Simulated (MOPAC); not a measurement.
## Run report: C$_{2}$H$_{13}$NOSi$_{3}$, excited-state calculation (part 1 of 3)

System: C$_{2}$H$_{13}$NOSi$_{3}$.
Method: PM6-D3, closed shell, dispersion D3, COSMO solvent thf (MOPAC 23.2.5).

The geometry: force field.

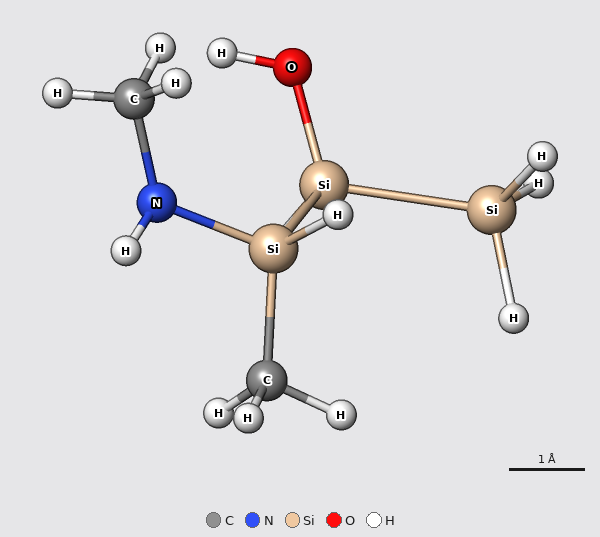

Figure 1. The structure as given in the input (ball-and-stick view, seen at a tilt).

## The input (input.mop)
```
PL CHARGE=0 DAMP=0.5 ITRY=400 CISD EPS=7.43 MECI C.I.=(7,2) PULAY 1SCF PM6-D3 AUX(PRECISION=6) THREADS=1


C    0.000000  1    0.000000  1    0.000000  1     0   0   0
N    1.500623  1    0.000000  1    0.000000  1     1   0   0
Si   1.741147  1  126.054977  1    0.000000  1     2   1   0
C    1.788871  1  109.200905  1  168.740922  1     3   2   1
Si   2.355696  1  110.009894  1  286.650225  1     3   2   1
O    1.652730  1  111.818573  1   39.095025  1     5   3   2
Si   2.285176  1  104.621912  1  162.065871  1     5   3   2
H    1.091977  1  108.664887  1  301.082164  1     1   2   3
H    1.042451  1  108.115943  1  177.470310  1     1   2   3
H    1.088576  1  108.266215  1   56.745952  1     1   2   3
H    1.030875  1  107.901214  1  128.424525  1     2   1   3
H    1.428953  1  105.365635  1   45.625257  1     3   2   1
H    1.157310  1  112.037591  1  294.794751  1     4   3   2
H    1.072464  1  119.652156  1   60.448065  1     4   3   2
H    1.120545  1  112.293523  1  185.643779  1     4   3   2
H    1.536270  1  109.918526  1  280.311047  1     5   3   2
H    0.970595  1  115.976517  1  301.599063  1     6   5   3
H    1.482057  1  111.704359  1  299.092559  1     7   5   3
H    1.508393  1  109.540551  1   56.136305  1     7   5   3
H    1.472884  1  114.057810  1  174.975214  1     7   5   3
```

## File mol.sdf
```

     RDKit          3D

 20 19  0  0  0  0  0  0  0  0999 V2000
    1.2998   -2.6266   -0.3974 C   0  0  0  0  0  0  0  0  0  0  0  0
    0.4083   -1.8964    0.5638 N   0  0  0  0  0  0  0  0  0  0  0  0
   -0.5802   -0.5114    0.1947 Si  0  0  1  0  0  4  0  0  0  0  0  0
   -1.6969   -0.2054    1.5583 C   0  0  0  0  0  0  0  0  0  0  0  0
    0.7732    1.3996   -0.0616 Si  0  0  1  0  0  4  0  0  0  0  0  0
    2.1827    1.0526   -0.8518 O   0  0  0  0  0  0  0  0  0  0  0  0
   -0.5447    2.8940   -1.1805 Si  0  0  0  0  0  4  0  0  0  0  0  0
    0.6919   -2.9969   -1.2255 H   0  0  0  0  0  0  0  0  0  0  0  0
    1.7925   -3.3811    0.1267 H   0  0  0  0  0  0  0  0  0  0  0  0
    2.0047   -1.9122   -0.8190 H   0  0  0  0  0  0  0  0  0  0  0  0
   -0.1979   -2.5915    1.0243 H   0  0  0  0  0  0  0  0  0  0  0  0
   -1.2317   -0.8286   -1.0369 H   0  0  0  0  0  0  0  0  0  0  0  0
   -2.4580   -1.0660    1.6978 H   0  0  0  0  0  0  0  0  0  0  0  0
   -1.3000    0.0107    2.5309 H   0  0  0  0  0  0  0  0  0  0  0  0
   -2.4276    0.6139    1.3337 H   0  0  0  0  0  0  0  0  0  0  0  0
    1.1550    1.9593    1.3172 H   0  0  0  0  0  0  0  0  0  0  0  0
    2.7472    0.3798   -0.4386 H   0  0  0  0  0  0  0  0  0  0  0  0
   -0.9536    2.3775   -2.5081 H   0  0  0  0  0  0  0  0  0  0  0  0
   -1.8229    3.1147   -0.4106 H   0  0  0  0  0  0  0  0  0  0  0  0
    0.0664    4.2232   -1.3513 H   0  0  0  0  0  0  0  0  0  0  0  0
  2  1  1  0
  3  2  1  0
  4  3  1  0
  5  3  1  0
  6  5  1  0
  7  5  1  0
  8  1  1  0
  9  1  1  0
 10  1  1  0
 11  2  1  0
  3 12  1  6
 13  4  1  0
 14  4  1  0
 15  4  1  0
  5 16  1  1
 17  6  1  0
 18  7  1  0
 19  7  1  0
 20  7  1  0
M  END
$$$$
```

Run as:
```bash
obabel mol.sdf -omopin -xk "PL CHARGE=0 DAMP=0.5 ITRY=400 CISD EPS=7.43 MECI C.I.=(7,2) PULAY 1SCF PM6-D3 AUX(PRECISION=6) THREADS=1" -O input.mop
mopac input.mop
```

## The program's output
```
MOPAC v23.2.5
PM6-D3 CALCULATION RESULTS

 *  PM6-D3     - CORRECT DISPERSION USING D3 METHOD
 *  CISD       - C.I. USES 1 AND 2 ELECTRON EXCITATIONS
 *
 *
 *
 *                 CHARGE ON SYSTEM = 0
 *
 *
 *
 *  C.I.=(N,M) - 2 DOUBLY FILLED LEVELS USED IN A C.I. INVOLVING 7 M.O.'S
 *  EPS=7.43   - USE COSMO IMPLICIT SOLVATION MODEL
 *  PULAY      - PULAY'S METHOD TO BE USED IN SCF
 *  1SCF       - DO 1 SCF AND THEN STOP
 *  THREADS=1  - MULTI-THREADING NOT USED
 *  ITRY=      - DO A MAXIMUM OF   400 ITERATIONS FOR SCF
 *  DAMP=      - DAMP SCF OSCILLATIONS USING DAMP=  0.50
 *  AUX        - OUTPUT AUXILIARY INFORMATION
 *  MECI       - M.E.C.I. WORKING TO BE PRINTED
 *  PL         - MONITOR CONVERGENCE IN DENSITY MATRIX
PL CHARGE=0 DAMP=0.5 ITRY=400 CISD EPS=7.43 MECI C.I.=(7,2) PULAY 1SCF PM6-D3 AUX(PRECISION=6) THREADS=1

  ATOM    CHEMICAL      BOND LENGTH      BOND ANGLE     TWIST ANGLE
 NUMBER    SYMBOL       (ANGSTROMS)      (DEGREES)       (DEGREES)
   (I)                     NA:I           NB:NA:I       NC:NB:NA:I       NA    NB    NC
     1       C          0.00000000  *    0.0000000  *    0.0000000  *     0     0     0
     2       N          1.50062300  *    0.0000000  *    0.0000000  *     1     0     0
     3      Si          1.74114700  *  126.0549770  *    0.0000000  *     2     1     0
     4       C          1.78887100  *  109.2009050  *  168.7409220  *     3     2     1
     5      Si          2.35569600  *  110.0098940  *  -73.3497750  *     3     2     1
     6       O          1.65273000  *  111.8185730  *   39.0950250  *     5     3     2
     7      Si          2.28517600  *  104.6219120  *  162.0658710  *     5     3     2
     8       H          1.09197700  *  108.6648870  *  -58.9178360  *     1     2     3
     9       H          1.04245100  *  108.1159430  *  177.4703100  *     1     2     3
    10       H          1.08857600  *  108.2662150  *   56.7459520  *     1     2     3
    11       H          1.03087500  *  107.9012140  *  128.4245250  *     2     1     3
    12       H          1.42895300  *  105.3656350  *   45.6252570  *     3     2     1
    13       H          1.15731000  *  112.0375910  *  -65.2052490  *     4     3     2
    14       H          1.07246400  *  119.6521560  *   60.4480650  *     4     3     2
    15       H          1.12054500  *  112.2935230  * -174.3562210  *     4     3     2
    16       H          1.53627000  *  109.9185260  *  -79.6889530  *     5     3     2
    17       H          0.97059500  *  115.9765170  *  -58.4009370  *     6     5     3
    18       H          1.48205700  *  111.7043590  *  -60.9074410  *     7     5     3
    19       H          1.50839300  *  109.5405510  *   56.1363050  *     7     5     3
    20       H          1.47288400  *  114.0578100  *  174.9752140  *     7     5     3

          CARTESIAN COORDINATES

    NO.       ATOM           X           Y           Z

     1         C          0.0000      0.0000      0.0000
     2         N          1.5006      0.0000      0.0000
     3        Si          2.5254      1.4076      0.0000
     4         C          4.2111      0.9081      0.3298
     5        Si          2.4871      2.4326     -2.1207
     6         O          0.9747      2.4096     -2.7868
     7        Si          3.2805      4.5442     -1.7552
     8         H         -0.3495      0.5341      0.8860
     9         H         -0.3241     -0.9898     -0.0437
    10         H         -0.3412      0.5668     -0.8644
    11         H          1.8175     -0.6097      0.7685
    12         H          1.9692      2.2809      0.9849
    13         H          4.3339      0.4699      1.3939
    14         H          4.7035      0.2286     -0.3380
    15         H          4.9000      1.7847      0.4420
    16         H          3.4158      1.6775     -3.0838
    17         H          0.5766      1.5326     -2.9075
    18         H          2.4217      5.2965     -0.8102
    19         H          4.6404      4.4671     -1.1072
    20         H          3.4548      5.3408     -2.9818

           Empirical Formula: C2 H13 N O Si3  =    20 atoms

      MOLECULAR POINT GROUP   :   C1

      RHF CALCULATION, NO. OF DOUBLY OCCUPIED LEVELS = 22

 ITERATION   1 PLS= 0.100E+01 0.000E+00 ENERGY     6807.738690 DELTAE 6707.7386903
 ITERATION   2 PLS= 0.116E+01 0.000E+00 ENERGY       63.447784 DELTAE-6744.2909061
 ITERATION   3 PLS= 0.976E-01 0.000E+00 ENERGY      -22.959281 DELTAE  -86.4070653
 ITERATION   4 PLS= 0.560E-01 0.000E+00 ENERGY      -82.769061 DELTAE  -59.8097797
 ITERATION   5 PLS= 0.222E-01 0.000E+00 ENERGY      -61.707695 DELTAE   21.0613662
 ITERATION   6 PLS= 0.303E-03 0.000E+00 ENERGY      -64.774070 DELTAE   -3.0663754
 ITERATION   7 PLS= 0.109E-03 0.000E+00 ENERGY      -66.616561 DELTAE   -1.8424915
 ITERATION   8 PLS= 0.755E-05 0.000E+00 ENERGY      -66.749123 DELTAE   -0.1325619
 ITERATION   9 PLS= 0.508E-06 0.000E+00 ENERGY      -66.757222 DELTAE   -0.0080984
 ITERATION  10 PLS= 0.488E-07 0.000E+00 ENERGY      -66.758014 DELTAE   -0.0007926
                           AFTER MECI, ENERGY     -67.4223638
 ITERATION   1 PLS= 0.497E-08 0.000E+00 ENERGY      -72.887470 DELTAE -172.8874702
 ITERATION   2 PLS= 0.161E-01 0.000E+00 ENERGY      -73.301295 DELTAE   -0.4138245
 ITERATION   3 PLS= 0.122E-04 0.000E+00 ENERGY      -73.382317 DELTAE   -0.0810226
 ITERATION   4 PLS= 0.318E-05 0.000E+00 ENERGY      -73.418579 DELTAE   -0.0362615
 ITERATION   5 PLS= 0.318E-06 0.000E+00 ENERGY      -73.424425 DELTAE   -0.0058468
 ITERATION   6 PLS= 0.395E-07 0.000E+00 ENERGY      -73.425282 DELTAE   -0.0008566
                           AFTER MECI, ENERGY     -73.8672460

 -------------------------------------------------------------------------------
 PL CHARGE=0 DAMP=0.5 ITRY=400 CISD EPS=7.43 MECI C.I.=(7,2) PULAY 1SCF PM6-D3 AUX(PRECISION=6) THREADS=1

     1SCF WAS SPECIFIED, SO BFGS WAS NOT USED
     SCF FIELD WAS ACHIEVED

                              PM6-D3 CALCULATION

          FINAL HEAT OF FORMATION =        -73.86725 KCAL/MOL =    -309.06056 KJ/MOL
          VAN DER WAALS AREA      =        199.44 SQUARE ANGSTROMS

          DIELECTRIC ENERGY       =         -0.31690 EV
          COSMO AREA              =        199.44 SQUARE ANGSTROMS
          COSMO VOLUME            =        215.87 CUBIC ANGSTROMS

          IONIZATION POTENTIAL    =          7.702139 EV          STATE:   1 SINGLET A
          HOMO LUMO ENERGIES (EV) =         -7.702 -0.752
          NO. OF FILLED LEVELS    =         22
          MOLECULAR WEIGHT        =        151.3873         POINT GROUP:  C1

          MOLECULAR DIMENSIONS (Angstroms)

            Atom       Atom       Distance
            H    20    H     9     7.93658
            H    17    H    13     5.77276
            H    16    H    18     4.05862

          SCF CALCULATIONS        =          2

          WALL-CLOCK TIME         =      0.062 SECONDS
          COMPUTATION TIME        =      0.060 SECONDS

  ATOM    CHEMICAL      BOND LENGTH      BOND ANGLE     TWIST ANGLE
 NUMBER    SYMBOL       (ANGSTROMS)      (DEGREES)       (DEGREES)
   (I)                     NA:I           NB:NA:I       NC:NB:NA:I       NA    NB    NC
     1       C          0.00000000  *    0.0000000  *    0.0000000  *     0     0     0
     2       N          1.50062300  *    0.0000000  *    0.0000000  *     1     0     0
     3      Si          1.74114700  *  126.0549770  *    0.0000000  *     2     1     0
     4       C          1.78887100  *  109.2009050  *  168.7409220  *     3     2     1
     5      Si          2.35569600  *  110.0098940  *  -73.3497750  *     3     2     1
     6       O          1.65273000  *  111.8185730  *   39.0950250  *     5     3     2
     7      Si          2.28517600  *  104.6219120  *  162.0658710  *     5     3     2
     8       H          1.09197700  *  108.6648870  *  -58.9178360  *     1     2     3
     9       H          1.04245100  *  108.1159430  *  177.4703100  *     1     2     3
    10       H          1.08857600  *  108.2662150  *   56.7459520  *     1     2     3
    11       H          1.03087500  *  107.9012140  *  128.4245250  *     2     1     3
    12       H          1.42895300  *  105.3656350  *   45.6252570  *     3     2     1
    13       H          1.15731000  *  112.0375910  *  -65.2052490  *     4     3     2
    14       H          1.07246400  *  119.6521560  *   60.4480650  *     4     3     2
    15       H          1.12054500  *  112.2935230  * -174.3562210  *     4     3     2
    16       H          1.53627000  *  109.9185260  *  -79.6889530  *     5     3     2
    17       H          0.97059500  *  115.9765170  *  -58.4009370  *     6     5     3
    18       H          1.48205700  *  111.7043590  *  -60.9074410  *     7     5     3
    19       H          1.50839300  *  109.5405510  *   56.1363050  *     7     5     3
    20       H          1.47288400  *  114.0578100  *  174.9752140  *     7     5     3

                             CARTESIAN COORDINATES

   1    C        0.000000000     0.000000000     0.000000000
   2    N        1.500623000     0.000000000     0.000000000
   3   Si        2.525394668     1.407634862     0.000000000
   4    C        4.211141998     0.908114093     0.329839953
   5   Si        2.487077625     2.432592453    -2.120683236
   6    O        0.974712965     2.409578663    -2.786821325
   7   Si        3.280502764     4.544216183    -1.755236767
   8    H       -0.349468069     0.534101804     0.886014165
   9    H       -0.324140658    -0.989810392    -0.043729953
  10    H       -0.341195166     0.566844484    -0.864448320
  11    H        1.817490038    -0.609655213     0.768517447
  12    H        1.969211635     2.280893996     0.984878467
  13    H        4.333889659     0.469888506     1.393915977
  14    H        4.703486004     0.228560054    -0.337979423
  15    H        4.900047022     1.784732022     0.441964754
  16    H        3.415772516     1.677538613    -3.083774618
  17    H        0.576636612     1.532638530    -2.907510486
  18    H        2.421724178     5.296481076    -0.810202470
  19    H        4.640403304     4.467074494    -1.107186518
  20    H        3.454839128     5.340769891    -2.981815871

           Empirical Formula: C2 H13 N O Si3  =    20 atoms

      MOLECULAR POINT GROUP   :   C1

                  EIGENVALUES
 -30.65654 -29.89663 -25.17308 -23.45188 -20.41280 -18.53547 -17.79217 -15.96063
 -15.85380 -14.62611 -14.33601 -13.74567 -13.60565 -13.04193 -12.73462 -12.11177
 -11.67583 -11.50539 -11.17666  -9.49856  -9.29532  -7.70214  -0.75226  -0.22505
   0.18108   0.44675   0.75790   1.01830   1.17998   1.27211   1.44322   1.55460
   1.88547   1.91565   2.03586   2.44786   2.51198   2.55989   2.75858   3.18798
   3.75524   3.89167   4.21850   4.48105   4.65519   4.74768   4.94292   5.35444
   5.46101   5.46805   5.61095   5.90213   6.00605   6.55602   6.67646   7.10047

              NET ATOMIC CHARGES AND DIPOLE CONTRIBUTIONS

  ATOM NO.   TYPE          CHARGE      No. of ELECS.   s-Pop       p-Pop       d-Pop
    1          C          -0.272949        4.2729     1.07744     3.19551
    2          N          -0.557843        5.5578     1.55710     4.00074
    3         Si           0.337833        3.6622     1.14593     1.62853     0.88771
    4          C          -0.762419        4.7624     1.08285     3.67956
    5         Si           0.251923        3.7481     1.24471     1.77087     0.73250
    6          O          -0.649919        6.6499     1.67256     4.97736
    7         Si           0.019325        3.9807     1.26348     2.29663     0.42056
    8          H           0.141474        0.8585     0.85853
    9          H           0.143589        0.8564     0.85641
   10          H           0.149818        0.8502     0.85018
   11          H           0.248266        0.7517     0.75173
   12          H           0.001297        0.9987     0.99870
   13          H           0.211294        0.7887     0.78871
   14          H           0.200503        0.7995     0.79950
   15          H           0.213870        0.7861     0.78613
   16          H          -0.013379        1.0134     1.01338
   17          H           0.385218        0.6148     0.61478
   18          H          -0.021992        1.0220     1.02199
   19          H          -0.002296        1.0023     1.00230
   20          H          -0.023614        1.0236     1.02361
 DIPOLE           X         Y         Z       TOTAL
 POINT-CHG.     0.510    -1.779     2.433     3.057
 HYBRID        -0.428    -1.032     0.207     1.136
 SUM            0.083    -2.811     2.640     3.857

          ATOMIC ORBITAL ELECTRON POPULATIONS

     Atom    s        px        py        pz      x^2-y^2     xz        z^2       yz        xy
    1  C   1.07744   0.87970   1.14794   1.16787
    2  N   1.55710   1.10635   1.41590   1.47850
    3 Si   1.14593   0.47822   0.47235   0.67796   0.14490   0.10007   0.13986   0.29470   0.20818
    4  C   1.08285   1.27827   1.20610   1.19519
    5 Si   1.24471   0.38963   0.69347   0.68777   0.14428   0.18699   0.14783   0.10292   0.15048
    6  O   1.67256   1.65553   1.51544   1.80638
    7 Si   1.26348   0.75769   0.78587   0.75307   0.08534   0.10488   0.05595   0.12107   0.05332
    8  H   0.85853
    9  H   0.85641
   10  H   0.85018
   11  H   0.75173
   12  H   0.99870
   13  H   0.78871
   14  H   0.79950
   15  H   0.78613
   16  H   1.01338
   17  H   0.61478
   18  H   1.02199
   19  H   1.00230
   20  H   1.02361

          MULTI-ELECTRON CONFIGURATION INTERACTION CALCULATION

          COMPONENT OF SPIN  =  0.0

           NO OF CONFIGURATIONS CONSIDERED = 141

 CONFIGURATIONS CONSIDERED IN C.I.
 M.O. NUMBER :        21  22  23  24  25  26  27
          ENERGY

              1        1   1   0   0   0   0   0
          0.0000       1   1   0   0   0   0   0

              2        1   1   0   0   0   0   0
          2.3096       1   0   1   0   0   0   0

              3        1   1   0   0   0   0   0
          2.9164       1   0   0   1   0   0   0

              4        1   1   0   0   0   0   0
          3.4296       1   0   0   0   1   0   0

              5        1   1   0   0   0   0   0
          3.5567       1   0   0   0   0   1   0

              6        1   1   0   0   0   0   0
          3.9911       1   0   0   0   0   0   1

              7        1   1   0   0   0   0   0
          4.5939       0   1   1   0   0   0   0

              8        1   1   0   0   0   0   0
          4.9298       0   1   0   1   0   0   0

              9        1   1   0   0   0   0   0
          5.7304       0   1   0   0   1   0   0

             10        1   1   0   0   0   0   0
          5.6655       0   1   0   0   0   1   0

             11        1   1   0   0   0   0   0
          6.0312       0   1   0   0   0   0   1

             12        1   1   0   0   0   0   0
          7.3527       0   0   1   1   0   0   0

             13        1   1   0   0   0   0   0
          8.3509       0   0   1   0   1   0   0

             14        1   1   0   0   0   0   0
          7.9267       0   0   1   0   0   1   0

             15        1   1   0   0   0   0   0
          8.1225       0   0   1   0   0   0   1

             16        1   1   0   0   0   0   0
          8.6883       0   0   0   1   1   0   0

             17        1   1   0   0   0   0   0
          8.2378       0   0   0   1   0   1   0

             18        1   1   0   0   0   0   0
          8.6960       0   0   0   1   0   0   1

             19        1   1   0   0   0   0   0
          9.1604       0   0   0   0   1   1   0

             20        1   1   0   0   0   0   0
          9.5834       0   0   0   0   1   0   1

             21        1   1   0   0   0   0   0
          9.4030       0   0   0   0   0   1   1

             22        1   0   1   0   0   0   0
          2.3096       1   1   0   0   0   0   0

             23        1   0   1   0   0   0   0
          5.2417       1   0   1   0   0   0   0

             24        1   0   1   0   0   0   0
          5.3260       1   0   0   1   0   0   0

             25        1   0   1   0   0   0   0
          6.0962       1   0   0   0   1   0   0

             26        1   0   1   0   0   0   0
          5.8870       1   0   0   0   0   1   0

             27        1   0   1   0   0   0   0
          6.3823       1   0   0   0   0   0   1

             28        1   0   1   0   0   0   0
          7.6964       0   1   1   0   0   0   0

             29        1   0   1   0   0   0   0
          7.5098       0   1   0   1   0   0   0

             30        1   0   1   0   0   0   0
          8.5674       0   1   0   0   1   0   0

             31        1   0   1   0   0   0   0
          8.1662       0   1   0   0   0   1   0

             32        1   0   1   0   0   0   0
          8.5928       0   1   0   0   0   0   1

             33        1   0   0   1   0   0   0
          2.9164       1   1   0   0   0   0   0

             34        1   0   0   1   0   0   0
          5.3260       1   0   1   0   0   0   0

             35        1   0   0   1   0   0   0
          5.9456       1   0   0   1   0   0   0

             36        1   0   0   1   0   0   0
          6.6099       1   0   0   0   1   0   0
```
